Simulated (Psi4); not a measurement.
# SiNH4ClO (SMILES N[SiH](O)Cl) at BLYP/6-31G(d) (spherical functions)

Aim: the vertical singlet–triplet gap of SiNH4ClO at BLYP/6-31G* (spherical functions), from 2 runs. 

The calculation is run with Psi4 1.11.

2 further runs of the same task are left out: 2 that didn't finish.

### 1 Starting point

The species is SiNH4ClO (8 atoms), meant as a singlet with charge 0. SMILES: `N[SiH](O)Cl`. The shape is that of a PBE0-D4/def2-TZVP optimisation. This is one conformer, not always the lowest.

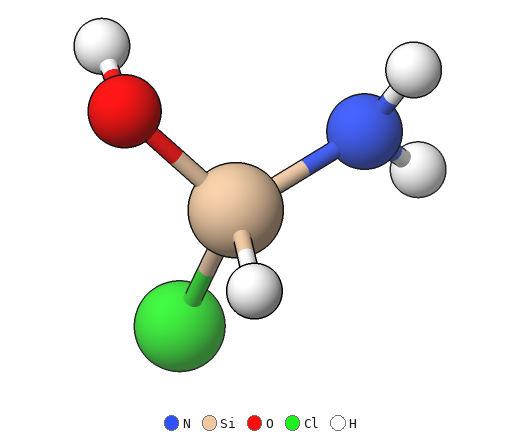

Viewed from a chosen angle; nitrogen blue, silicon light orange, oxygen red, chlorine green, hydrogen white.

### 2 Energy and gradient at BLYP/6-31G(d) (spherical functions)

The input, clh4nosi.xyz:

```xyz
8
ClH4NOSi
N     -0.749800     0.885600    -0.289000
Si     0.524400    -0.226200    -0.115300
O      0.551300    -0.861300     1.386900
Cl     0.173100    -1.641600    -1.566900
H     -1.217200     0.998000    -1.172700
H     -0.806900     1.712400     0.283000
H      1.896700     0.277200    -0.308600
H     -0.279500    -1.201200     1.726700
```

The input, run.py:

```python
import psi4

psi4.set_memory('2200 MB')
psi4.set_num_threads(1)
psi4.set_output_file('clh4nosi.out', False)

with open('clh4nosi.xyz') as f:
    atoms = ''.join(f.readlines()[2:])
mol = psi4.geometry('0 1\n' + atoms + 'symmetry c1')

psi4.set_options({
    'puream': True,
    'e_convergence': 1e-09,
    'd_convergence': 1e-08,
    'scf_type': 'pk',
    'dft_radial_points': 99,
    'dft_spherical_points': 590,
})

energy_value, wavefunction = psi4.gradient("blyp/6-31G*", molecule=mol, return_wfn=True)
psi4.oeprop(wavefunction, "DIPOLE", "MAYER_INDICES", "QUADRUPOLE", title="BLYP")
print('gradient / Eh bohr^-1')
print(energy_value.np.round(6))
print(f'energy = {wavefunction.energy():.10f} Eh')
```

Command:

```
$ python run.py
```

clh4nosi.out:

```text
[...]
  Running in c1 symmetry.
[...]
  Nuclear repulsion =  228.759091773363366
[...]
  Multiplicity = 1
[...]
  Nalpha       = 25
  Nbeta        = 25
[...]
    Number of basis functions: 72
[...]
   @RKS iter   1:  -881.58189215488744    2.13407e-01   1.53798e-02 ADIIS/DIIS
[...]
   @RKS iter  12:  -882.09563767191764   -7.38964e-12   6.13045e-09 DIIS
[...]
  @RKS Final Energy:  -882.09563767191764
   => Energetics <=
    Nuclear Repulsion Energy =            228.7590917733633660
    One-Electron Energy =               -1673.0716359483240012
    Two-Electron Energy =                 628.4951556889093354
    DFT Exchange-Correlation Energy =     -66.2782491858662439
    Empirical Dispersion Energy =           0.0000000000000000
    VV10 Nonlocal Energy =                  0.0000000000000000
    Total Energy =                       -882.0956376719176433
[...]
  -Total Gradient:
     Atom            X                  Y                   Z
    ------   -----------------  -----------------  -----------------
       1        0.007183014828     0.000005644424    -0.000984361797
       2       -0.009811850458    -0.007056966715     0.006475597213
       3       -0.017372589247     0.002382948488    -0.015229936108
       4        0.002157327603     0.010979494979     0.012207937462
       5        0.006019326247    -0.001979716592     0.010031895270
       6        0.000684059421    -0.009934867524    -0.006489327347
       7       -0.004291326617    -0.000411979844     0.000052277715
       8        0.015432475346     0.006022782307    -0.006069868770
[...]
 Multipole Moments:
 ------------------------------------------------------------------------------------
     Multipole            Electronic (a.u.)      Nuclear  (a.u.)        Total (a.u.)
 ------------------------------------------------------------------------------------
 L = 1.  Multiply by 2.5417464519 to convert [e a0] to [Debye]
 Dipole X            :          0.3630308           -1.0728176           -0.7097868
 Dipole Y            :         -4.2027146            5.0317101            0.8289955
 Dipole Z            :         -2.7647013            3.0944870            0.3297857
 Magnitude           :                                                    1.1400831
 L = 2.  Multiply by 1.3450342976 to convert [e a0^2] to [Debye ang]
 Quadrupole XX       :        -81.4717270           53.2328920          -28.2388350
 Quadrupole XY       :         39.3130702          -40.2951440           -0.9820738
[...]
```

On the terminal:

```text
gradient / Eh bohr^-1
[[ 7.1830e-03  6.0000e-06 -9.8400e-04]
 [-9.8120e-03 -7.0570e-03  6.4760e-03]
 [-1.7373e-02  2.3830e-03 -1.5230e-02]
 [ 2.1570e-03  1.0979e-02  1.2208e-02]
 [ 6.0190e-03 -1.9800e-03  1.0032e-02]
 [ 6.8400e-04 -9.9350e-03 -6.4890e-03]
 [-4.2910e-03 -4.1200e-04  5.2000e-05]
 [ 1.5432e-02  6.0230e-03 -6.0700e-03]]
energy = -882.0956376719 Eh
```

Wall time 22 s (1 thread of Intel Xeon Platinum 8259CL at 2.50GHz (Skylake/Cascade Lake), shared host); peak memory 1.1 GiB.

### 3 The triplet: a single-point energy at UBLYP/6-31G(d) (spherical functions)

The input, job.in:

```
memory 2200 MB

molecule {
  0 3
  N
  Si 1 R2
  O 2 R3 1 A3
  Cl 2 R4 3 A4 1 D4
  H 1 R5 2 A5 3 D5
  H 1 R6 5 A6 2 D6
  H 2 R7 3 A7 1 D7
  H 3 R8 2 A8 7 D8

  R2 = 1.699958
  R3 = 1.631159
  A3 = 111.16815
  R4 = 2.057647
  A4 = 112.62392
  D4 = -116.84752
  R5 = 1.005993
  A5 = 120.73598
  D5 = -147.44535
  R6 = 1.006997
  A6 = 112.38893
  D6 = 154.29842
  R7 = 1.474444
  A7 = 103.78735
  D7 = 127.15508
  R8 = 0.959805
  A8 = 116.72124
  D8 = 176.43377
  symmetry c1
  no_reorient
  no_com
}

set globals {
  reference uks
  puream true
  e_convergence 1e-09
  d_convergence 1e-08
  scf_type pk
  dft_radial_points 99
  dft_spherical_points 590
  maxiter 100
}

E, wfn = energy('blyp/6-31G*', return_wfn=True)
```

Command:

```
$ psi4 -n 1 job.in job.out
```

job.out:

```text
[...]
  Running in c1 symmetry.
[...]
  Nuclear repulsion =  228.759090327484358
[...]
  Multiplicity = 3
[...]
  Nalpha       = 26
  Nbeta        = 24
[...]
    Number of basis functions: 72
[...]
   @UKS iter   1:  -881.14517893816583    6.50120e-01   1.65759e-02 ADIIS/DIIS
[...]
   @UKS iter  19:  -881.84556152533492   -4.77485e-12   8.18964e-09 DIIS
[...]
   @S^2 Observed:                2.002642228E+00
[...]
    Orbital Energies [Eh]
    ---------------------
    Alpha Occupied:
       1A   -100.727033     2A    -65.549902     3A    -18.812423
       4A    -14.107516     5A     -9.174267     6A     -7.004451
       7A     -6.998562     8A     -6.997171     9A     -5.125658
      10A     -3.545647    11A     -3.545389    12A     -3.542515
      13A     -0.933424    14A     -0.865979    15A     -0.755669
      16A     -0.538897    17A     -0.517991    18A     -0.476958
      19A     -0.402661    20A     -0.380590    21A     -0.333584
      22A     -0.325588    23A     -0.306350    24A     -0.286712
      25A     -0.281996    26A     -0.011568
    Alpha Virtual:
[...]
  @UKS Final Energy:  -881.84556152533492
   => Energetics <=
    Nuclear Repulsion Energy =            228.7590903274843583
    One-Electron Energy =               -1671.3748517798298963
    Two-Electron Energy =                 626.9755333521654848
    DFT Exchange-Correlation Energy =     -66.2053334251547199
    Empirical Dispersion Energy =           0.0000000000000000
    VV10 Nonlocal Energy =                  0.0000000000000000
    Total Energy =                       -881.8455615253349151
[...]
 Multipole Moments:
 ------------------------------------------------------------------------------------
     Multipole            Electronic (a.u.)      Nuclear  (a.u.)        Total (a.u.)
 ------------------------------------------------------------------------------------
 L = 1.  Multiply by 2.5417464519 to convert [e a0] to [Debye]
 Dipole X            :          3.9736985           -4.0010597           -0.0273612
 Dipole Y            :          2.3596357           -2.3994612           -0.0398255
 Dipole Z            :          3.2459349           -3.7787573           -0.5328224
 Magnitude           :                                                    0.5350088
[...]
```

Run time: 34 s. Hardware: 1 thread of Intel Xeon Platinum 8259CL at 2.50GHz (Skylake/Cascade Lake), shared host; peak memory 1.1 GiB.

### 4 Outcome

At BLYP/6-31G* (spherical functions):

| quantity | value |
| --- | --- |
| singlet: total energy | -882.09564 Eh |
| singlet: dipole moment | 2.90 D |
| singlet: HOMO energy | -6.04 eV |
| singlet: LUMO energy | 0.58 eV |
| singlet: HOMO–LUMO gap | 6.63 eV |
| singlet: largest force on an atom | 1.194 eV/Å |
| triplet: total energy | -881.84556 Eh |
| triplet: dipole moment | 1.36 D |
| triplet: HOMO energy (highest over α and β) | -0.31 eV |
| triplet: ⟨S²⟩ | 2.003 |
| vertical energy of the triplet above the singlet | 6.805 eV |

**Reading.** At this shape the triplet lies 6.80 eV (657 kJ/mol) above the singlet. The largest force (singlet) is 1.19 eV/Å: the shape isn't a stationary point for this species at this level.
